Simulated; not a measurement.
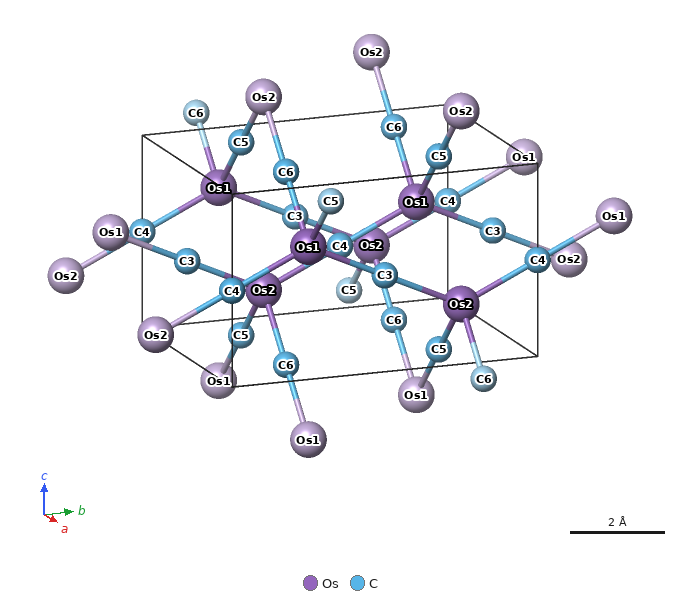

The input geometry (ball-and-stick view of the cell 2 times as large as that of the calculation, set on its symmetry axes, seen slightly off an axis; neighbours outside the cell are drawn fainter; atoms are numbered from 1 in the order of the input). Near neighbours in the crystal (not all of them lie inside the picture): Os has 4 C at 1.86 to 1.92 Å; C has 2 Os at 1.86 to 1.92 Å.

**Single-point calculation, with input and output: OsC₂**

OsC₂ (Cmme, 6 atoms in the cell), computed with DFT, r2SCAN, plane waves, PAW, no spin polarisation.

The structure was made by swapping elements on the sites of another compound; it need not be a known phase. Some settings of this run were made unusual or wrong on purpose. Figures and captions count atoms from 1; the log counts them from 0 in places.

The program's output
```
Engine: dft, aarch64-unknown-linux-gnu
Pseudopotentials: kind: paw
Pseudopotential: Os, paw, valence charge 16, recommended cutoff 500 eV (meta_gga), Os.paw
Pseudopotential: C, paw, valence charge 4, recommended cutoff 500 eV (meta_gga), C.paw
Functional definition: r2SCAN
  parameter k0 = 0.174
  parameter k1 = 0.065
  parameter a1 = 4.9479
  exchange = r2scan_x(k0 = k0, k1 = k1, a1 = a1)
  correlation = r2scan_c
Crystal: 6 atoms, lattice volume = 77.736 Å³
Basis set: ecut = 500 eV, 1975 PW (Γ), exchange–correlation on 128×128×128 points (64 copies of the dense FFT grid, shifted against one another)
Bands: 30, of which v1, the nominal top of the filled ones, is band 24 counted from 1 (23 counted from 0)
Symmetry: 8 space group operations
Space group: Cmme (ITA 67), of the structure as read, at distance tolerance 4.3e-5 Å
k-points: 186 of 1000
Non-local potential: Os, projectors of the file, l = 0: 3, l = 1: 2, l = 2: 2, l = 3: 1
Non-local potential: C, projectors of the file, l = 0: 2, l = 1: 2, l = 2: 1
PAW form: soft (Blöchl's): semilocal exchange-correlation on the pseudo side does not see the compensation charge
PAW frozen core: Os, regenerated for the run's functional (the file was generated under x = pbe(κ = 0.804, μ = 0.2195149727645171), c = pbe(β = 0.06672455060314922))
PAW frozen core: C, regenerated for the run's functional (the file was generated under x = pbe(κ = 0.804, μ = 0.2195149727645171), c = pbe(β = 0.06672455060314922))
PAW one-centre angular grid: Os, 590 points (default); XC on 160 Gauss nodes
PAW one-centre angular grid: C, 302 points (default); XC on 239 of its mesh's 2573 points in the sphere
Initial density: superposition of atomic densities (neutral atoms: chi_scale 0, normalization atom), corrected by the library's trained network
Initial wavefunctions: pseudopotential atomic-orbital guess
Functional: x = r2scan, c = r2scan; τ floored in thin density (d = 2e-4 eV/Å³)
SCF iter   1: F=—  HF=-23792.902726 eV  |F-HF|=—  |Δ(HF+E_count)|=         —  Δρ=1.89e-2  dr2=3.10e-1  dr2_τ=2.63e-1  ethr=1.77e-3  ⟨swp⟩=5.5  Hψ=22161  notcnv=0
preconditioner: auto → Kerker (q_TF=auto, 2.518 Å⁻¹)  [metal: Δε(μ)=0.026 eV  Ē_g=8.413 eV  σ=0.100 eV  W_gap=0.15  n_scr=22 (ndim 8)  ℏωp=23.8 eV  f_vac=0.000  D(μ)=1.07/eV (n_scr^D=6)]
SCF iter   2: F=—  HF=-23792.894502 eV  |F-HF|=—  |Δ(HF+E_count)|=   8.22e-3  Δρ=6.23e-3  dr2=2.46e-2  dr2_τ=2.03e-2  ethr=6.46e-4  ⟨swp⟩=2.1  Hψ=9970  notcnv=0  defer=232
SCF iter   3: F=—  HF=-23792.895108 eV  |F-HF|=—  |Δ(HF+E_count)|=   6.06e-4  Δρ=3.83e-3  dr2=6.07e-3  dr2_τ=6.32e-4  ethr=5.13e-5  ⟨swp⟩=2.3  Hψ=7680  notcnv=0  defer=232
SCF iter   4: F=—  HF=-23792.896349 eV  |F-HF|=—  |Δ(HF+E_count)|=   1.24e-3  Δρ=1.39e-3  dr2=2.04e-3  dr2_τ=1.39e-4  ethr=1.27e-5  ⟨swp⟩=2.3  Hψ=7564  notcnv=0  defer=232
SCF iter   5: F=—  HF=-23792.896378 eV  |F-HF|=—  |Δ(HF+E_count)|=   2.86e-5  Δρ=3.29e-4  dr2=1.34e-4  dr2_τ=2.10e-6  ethr=4.26e-6  ⟨swp⟩=2.4  Hψ=7945  notcnv=0  defer=232
SCF iter   6: F=—  HF=-23792.896430 eV  |F-HF|=—  |Δ(HF+E_count)|=   5.17e-5  Δρ=6.71e-5  dr2=3.74e-6  dr2_τ=3.20e-7  ethr=2.78e-7  ⟨swp⟩=2.0  Hψ=8258  notcnv=0  defer=232
SCF iter   7: F=—  HF=-23792.896423 eV  |F-HF|=—  |Δ(HF+E_count)|=   6.21e-6  Δρ=1.48e-5  dr2=1.44e-7  dr2_τ=1.90e-8  ethr=7.80e-9  ⟨swp⟩=2.0  Hψ=8397  notcnv=0  defer=232
SCF iter   8: F=—  HF=-23792.896424 eV  |F-HF|=—  |Δ(HF+E_count)|=   1.46e-7  Δρ=3.06e-6  dr2=7.24e-9  dr2_τ=3.34e-10  ethr=3.01e-10  ⟨swp⟩=2.0  Hψ=8717  notcnv=0  defer=232
SCF iter   9: F=—  HF=-23792.896424 eV  |F-HF|=—  |Δ(HF+E_count)|=   6.86e-9  Δρ=7.37e-7  dr2=5.81e-10  dr2_τ=2.57e-11  ethr=1.51e-11  ⟨swp⟩=2.0  Hψ=8415  notcnv=0  defer=232
SCF iter  10: F=—  HF=-23792.896424 eV  |F-HF|=—  |Δ(HF+E_count)|=  3.53e-10  Δρ=1.53e-7  dr2=2.07e-11  dr2_τ=1.21e-12  ethr=1.21e-12  ⟨swp⟩=2.0  Hψ=8355  notcnv=0  defer=232
SCF iter  11: F=—  HF=-23792.896424 eV  |F-HF|=—  |Δ(HF+E_count)|=  2.55e-11  Δρ=6.36e-8  dr2=4.06e-12  dr2_τ=6.20e-13  ethr=4.30e-14 (applied; sched 1.00e-12)  ⟨swp⟩=2.0  Hψ=9062  notcnv=0  defer=233
SCF iter  12: F=—  HF=-23792.896424 eV  |F-HF|=—  |Δ(HF+E_count)|=  1.46e-11  Δρ=1.47e-8  dr2=2.66e-13  dr2_τ=9.57e-15  ethr=8.46e-15 (applied; sched 1.00e-12)  ⟨swp⟩=2.0  Hψ=8295  notcnv=0  defer=233
SCF iter  13: F=—  HF=-23792.896424 eV  |F-HF|=—  |Δ(HF+E_count)|=  7.28e-12  Δρ=4.84e-9  dr2=3.03e-14  dr2_τ=2.91e-15  ethr=5.53e-16 (applied; sched 1.00e-12)  ⟨swp⟩=2.0  Hψ=8316  notcnv=0  defer=233
SCF iter  14: F=-23792.896424 eV  HF=-23792.896424 eV  |F-HF|=7.28e-12  |Δ(HF+E_count)|=    0.00e0  Δρ=1.60e-9  dr2=3.24e-15  dr2_τ=3.13e-16  ethr=1.00e-12  ⟨swp⟩=7.1  Hψ=16841  notcnv=0
SCF 1 converged in 14 iterations: F = -23792.896424 eV  dr2 = 3.24e-15
  greatest PAW one-centre occupation: 1.000 electrons in one spin orbital (limit 2), on the Os atom at site 1 (counted from 0), in its partial waves of l = 0
```

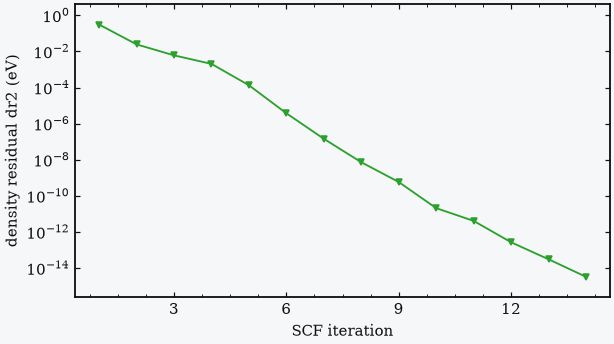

Convergence of the self-consistent field: density residual dr2 against the SCF iteration. The residual falls at every step.

```
SCF converged after 14 iterations
Free energy (F): -23792.896424 eV
Harris-Foulkes:  -23792.896424 eV  (|F-HF|=7.28e-12)
Internal energy: -23792.891205 eV  (E = F + TS)
E sigma→0 (E₀):  -23792.893814 eV
Entropy (-TS):   -0.005218 eV (-0.870 meV/atom)
Fermi energy:    11.734224 eV
--- Per-component energies (eV) ---
  E_band       = -571.897370
  E_kinetic    = 1446.264451
  E_local      = -3594.514420  (includes V_loc(G=0)·N_el)
  E_nonlocal   = 110.251592
  E_hartree    = 1372.768661
  E_xc         = -684.077946
  E_vxc        = -873.259426  (∫ρ·V_xc dr)
  E_paw        = -18478.507613  (= ΣΔE_a)
  E_vpaw       = -456.174475  (= ΣTr[D̂ρ^β])
  E_aug_tail   = -0.000257  (compensation charges beyond the density's cutoff)
  E_vtau       = 49.997843  (kinetic-family band-sum trace: ∫τ·v_τ [+ j·A + Jᵃ·Aᵃ] dr)
  E_ewald      = -3964.206553
  E_core_change = -0.869121  (= ΣΔE_core)
  E_smearing   = -0.005218  (= −TS)
  E_closure    = 0.000000  (closes the sum)
  Σ components = -23792.896424   (vs F -23792.896424, Δ=0.00e0)
--- Forces (eV/Å), atoms counted from 1 ---
  atom   1  Os    -0.00000000     0.00000000    -0.00373642
  atom   2  Os     0.00000000     0.00000000     0.00373642
  atom   3  C      0.00000000     0.00000000    -0.00000000
  atom   4  C      0.00000000     0.00000000     0.00000000
  atom   5  C     -0.00000000     0.00000000    -0.00000000
  atom   6  C     -0.00000000     0.00000000     0.00000000
  max |Σ_I F_I| component: 4.34e-19 eV/Å
--- Stress (GPa, compression-positive) ---
       -0.010196      -0.000000      -0.000000
       -0.000000      -0.035337      -0.000000
       -0.000000      -0.000000      -0.007793
  P = ⅓ Tr σ = -0.0178 GPa (-0.178 kbar)
--- Band table (eV; the first three rows and the last of 186) ---
  k-point 0: bands = ["-77.4109", "-77.4053", "-36.3835", "-36.3526", "-36.3420", "-36.2590", "-36.2454", "-36.2355", "-2.6834", "0.2040", "0.6129", "1.7696", "4.3210", "4.5229", "4.9967", "5.2458", "5.6174", "6.4762", "8.8949", "9.5773", "9.7565", "9.7695", "10.4358", "11.0148", "11.4226", "11.6576", "11.7593", "12.5918", "14.1412", "15.4172"]
  k-point 1: bands = ["-77.4109", "-77.4053", "-36.3836", "-36.3531", "-36.3418", "-36.2588", "-36.2455", "-36.2357", "-2.6145", "0.1551", "0.5917", "1.7592", "4.4232", "4.5736", "4.9822", "5.2370", "5.6232", "6.2369", "8.9194", "9.2613", "9.4328", "9.8188", "10.8188", "11.1777", "11.7137", "11.7407", "11.7561", "12.7567", "14.1106", "15.2898"]
  k-point 2: bands = ["-77.4110", "-77.4052", "-36.3838", "-36.3545", "-36.3413", "-36.2583", "-36.2459", "-36.2361", "-2.4145", "0.0042", "0.5374", "1.7324", "4.7084", "4.7196", "4.9556", "5.2098", "5.6350", "5.7422", "8.6425", "8.7784", "9.0394", "9.9818", "11.1257", "11.5473", "11.8427", "12.1507", "12.3710", "13.1634", "14.0603", "15.0292"]
  k-point 185: bands = ["-77.4113", "-77.4048", "-36.3846", "-36.3570", "-36.3428", "-36.2628", "-36.2463", "-36.2367", "-0.3822", "-0.1452", "0.1773", "0.4811", "4.1260", "4.8178", "4.8281", "4.9562", "6.0263", "7.1914", "7.7672", "8.5426", "8.6958", "8.7637", "9.4929", "10.5697", "12.7267", "12.8749", "13.0141", "13.1056", "14.3547", "15.4770"]
```

This output came from the following input.

The input
```yaml
crystal:
  lattice:
    - [2.6215839638, -3.4905280615, 0.0]
    - [2.6215839638, 3.4905280615, 0.0]
    - [0.0, 0.0, 4.2475151808]
  atoms:
    - { symbol: Os, position: [0.75, 0.25, 0.6884382442] }
    - { symbol: Os, position: [0.25, 0.75, 0.3115617558] }
    - { symbol: C, position: [0.5, 0.5, 0.5] }
    - { symbol: C, position: [0.0, 0.0, 0.5] }
    - { symbol: C, position: [0.0, 0.5, 0.0] }
    - { symbol: C, position: [0.5, 0.0, 0.0] }
basis:
  ecutwfc: 500
kpoints:
  mp_grid: { grid: [10, 10, 10] }
hamiltonian:
  xc: r2scan
scf:
  occupations: { method: gaussian, width: 0.1 }
  convergence: { dr2_threshold: 1.0e-14 }
  max_iter: 100
output:
  forces: true
  eigenvalues: true
  stress: true
```

Launch command:
```bash
dft run input.yaml --threads 1 --pin off --max-ram 2560MiB --backend cpu --events-out ev --progress --plain --runs-dir out
```

Outcome

| quantity | value |
| --- | --- |
| outcome | converged |
| space group (tolerance 0.01 Å) | Cmme (67) |
| electrons treated | 48 |
| free energy | −23792.8964 eV |
| Fermi energy | 11.734 eV |
| gap on the k-point mesh | none (metallic) |
| pressure | −0.02 GPa |
| largest force (length of the vector) | 0.004 eV/Å |
| hardware | 1 thread of Arm Neoverse V2, 24 GiB of memory available, shared host |
| wall time | 59 s |
| peak memory | 0.75 GiB |

Remarks

A setting was made wrong on purpose: an extremely tight threshold (`scf.convergence.dr2_threshold`). The threshold was met all the same, at the cost of more iterations.
